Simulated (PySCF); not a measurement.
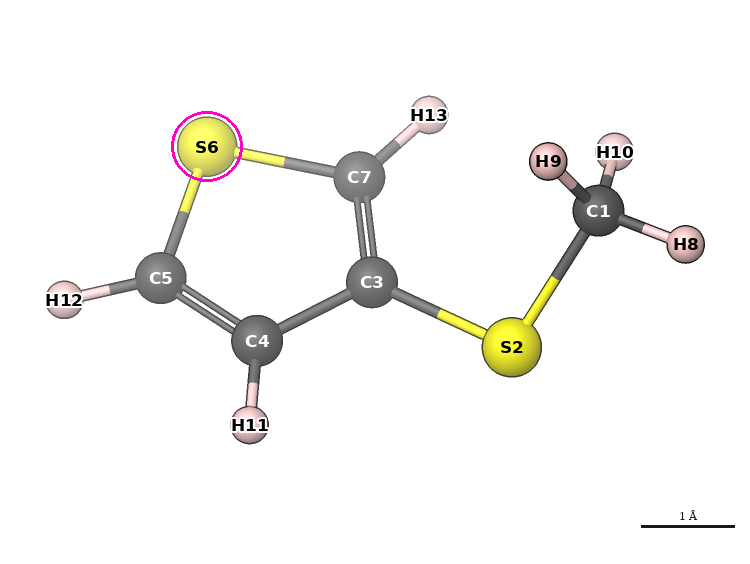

Orthographic view. Depth is shown by fading: the farther an atom, the more it takes the colour of the background. Geometry: an image of a reaction path computed with GFN2-xTB, not a minimum.

Question: Name the neighbours of the circled atom.

Answer: The circled atom is S6; it is bonded to C5, C7.

Question: Of C1 and H10, which is nearer the viewer?

Answer: C1; the bond to H10 points away from the viewer, so it looks shorter than its 1.08 Å.

Question: Which two atoms are farthest apart in space?

Answer: H8 and H12, 6.96 Å.

Question: What is the shortest path along bonds from the circled atom to C1?

Answer: S6–C7–C3–S2–C1, 4 bonds; through space the two are 4.80 Å apart.

Run time: the PBE0/pcSseg-1 NMR shielding run behind this (13 atoms in its input) took 33 s on one thread of Arm Neoverse N1, with a peak memory of 0.79 GiB. The host was shared with other jobs.
